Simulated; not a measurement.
# Calculations on BNH4OF2

Part 1: Relaxation

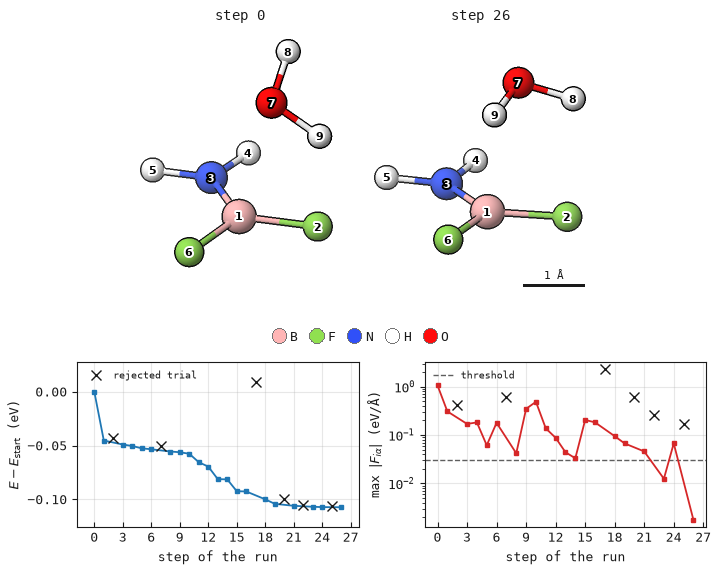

First and last geometry of a relaxation of BNH₄OF₂, with the history of the run. The picture is a ball-and-stick view, seen from a free direction.

The run was meant to prepare an end point of a later path (reaction) calculation, from a guessed geometry; whether the relaxed structure still is that end point isn't judged here.

Computed with RHF/def2-SVP. Set-up: no spin polarisation; force threshold 0.03 eV/Å; at most 50 steps.

### Read the history and describe the run.

It converged. The atom that moves furthest after the best rigid fit is H9 (1.27 Å). Largest moves by element: H 1.27 Å, F 0.39 Å, O 0.37 Å, B 0.21 Å, N 0.17 Å. Some distances before and after: O7–H9 0.969 → 0.946 Å, B1–F6 1.317 → 1.323 Å. Over 20 accepted moves (26 points after the start) the energy falls by 0.107 eV. The largest force component goes from 1.1 to 0.0018 eV/Å. The line search rejected the trial steps at points 2, 7, 17, 20, 22, 25 of the run, counted from 0. The forces were under the threshold at step 23 (counted from 0), but the run went on from there.

Limits of the set-up: Hartree-Fock leaves out electron correlation.

Part 2: Relaxation

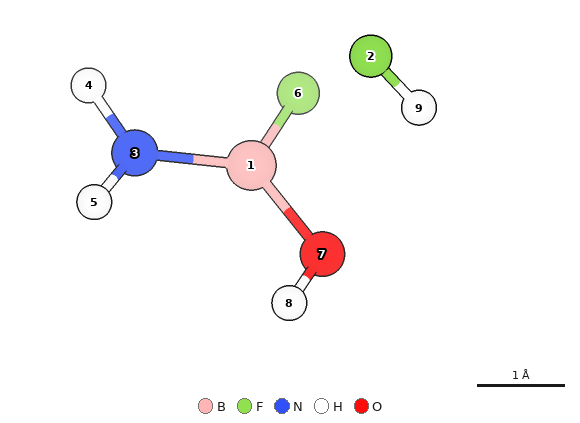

This is the input geometry for a relaxation of BNH$_{4}$OF$_{2}$. The picture is a ball-and-stick view, seen at a tilt.

The run was meant to prepare an end point of a later path (reaction) calculation, from a guessed geometry; whether the relaxed structure still is that end point isn't judged here.

Computed with RHF/def2-SVP.

Input
```yaml
crystal:
  periodic: [false, false, false]
  atoms:
    - { symbol: B, position_ang: [0.135261, 0.534237, -0.254861] }
    - { symbol: F, position_ang: [0.079633, -0.300106, 2.136116] }
    - { symbol: "N", position_ang: [1.33718, 0.105576, -0.830453] }
    - { symbol: H, position_ang: [1.4113, -0.789957, -1.26538] }
    - { symbol: H, position_ang: [2.205594, 0.585487, -0.733632] }
    - { symbol: F, position_ang: [-0.960015, -0.197063, -0.406944] }
    - { symbol: O, position_ang: [-0.041562, 1.73852, 0.400729] }
    - { symbol: H, position_ang: [0.750282, 2.23383, 0.537411] }
    - { symbol: H, position_ang: [-0.515474, 0.386075, 2.080415] }
basis:
  gaussian: { orbitals: def2-SVP }
hamiltonian:
  xc: hf
relax:
  f_tol: 0.03
  max_steps: 50
```

Command:
```bash
dft run input.yaml --threads 1 --pin off --max-ram 2048MiB --backend cpu --events-out ev --progress --plain --runs-dir out
```

What does the optimiser find from here?

After 21 accepted moves (24 points after the start) the energy has fallen by 18.7 kJ/mol. Largest force component: 0.8 eV/Å at the start, 0.012 eV/Å at the end. The line search rejected the trial steps at points 5, 6, 16 of the run, counted from 0. The atom that moves furthest after the best rigid fit is F2 (1.90 Å). Largest moves by element: F 1.90 Å, O 1.04 Å, H 0.99 Å, N 0.52 Å, B 0.50 Å. Some distances before and after: B1–O7 1.383 → 1.364 Å, B1–F6 1.326 → 1.321 Å. The run took 49 s on 1 thread of Arm Neoverse V1, with other jobs on the host, peak memory 0.16 GiB.

Final geometry:

```xyz
9

B     0.4426    0.1364   -0.2973
F    -1.1670    0.7788    3.0821
N     1.3868    0.2923   -1.3184
H     1.3755   -0.2975   -2.1244
H     2.1181    0.9705   -1.3214
F    -0.4801   -0.8040   -0.4002
O     0.3931    0.8979    0.8334
H     1.0448    1.5756    0.9142
H    -0.7117    0.7466    2.2955
```

After the run, drawn alike:

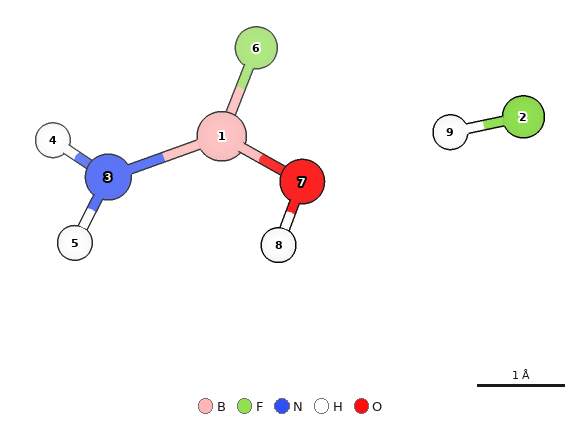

Limits of the set-up: the start holds two separate molecules, 2.2 Å apart at their closest, whose relative position is a soft coordinate and is computed without a dispersion correction; Hartree-Fock leaves out electron correlation.

Part 3: Path

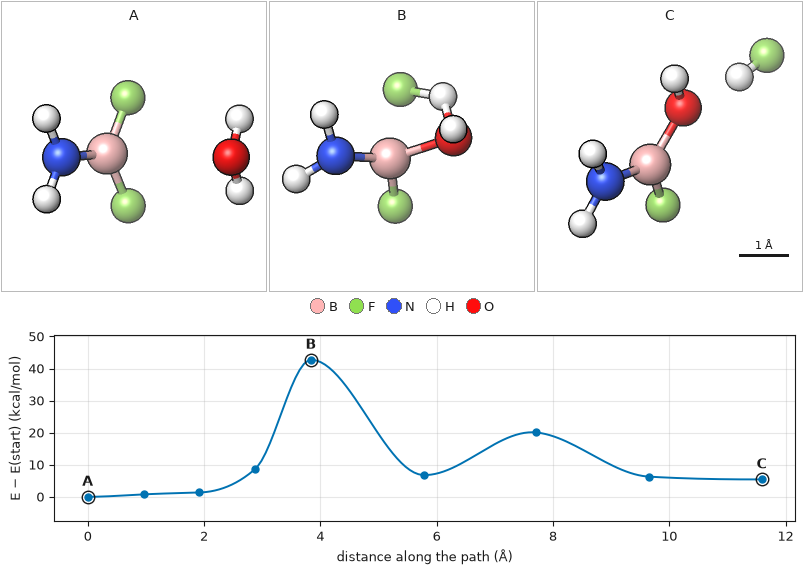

A search for the minimum-energy path of BNH4OF2, made up at the start of BNH2F2 and H2O by the nudged elastic band. Images are numbered from 0 (start) to 8 (end). Frames A to C are images 0, 4, 8. The picture is a ball-and-stick view, seen at a tilt.

Theory: RHF/def2-SVP. Run with 7 movable images; climbing image; force threshold 0.05 eV/Å; iteration limit 60; starting path through a guess of the saddle point.

Read off the barrier and say what moves.

Answer. The path has more than one stage, and so few images may leave a stage unresolved. Breaking: B–F (1.32 → 3.80 Å), H–O (0.95 → 1.84 Å). Forming: B–O (2.81 → 1.36 Å), F–H (3.17 → 0.91 Å). The energy climbs by 42.7 kcal/mol to image 4 and then falls by 37.3 kcal/mol, so the end point sits at +5.4 kcal/mol. The profile has 2 maxima (images 4, 6) with a dip at image 5 (+6.8 kcal/mol), so the process runs in steps. The band converged in 60 iterations. The largest component of the band force went from 62 to 0.036 eV/Å. The climbing image converged on the top of the path. Its curvatures weren't checked.

Limits of the set-up: the start holds two separate molecules, 2.6 Å apart at their closest, whose relative position is a soft coordinate and is computed without a dispersion correction; Hartree-Fock leaves out electron correlation.

Cost: 9.4 min on 1 thread of Arm Neoverse V1, on a shared host, peak memory 0.17 GiB.
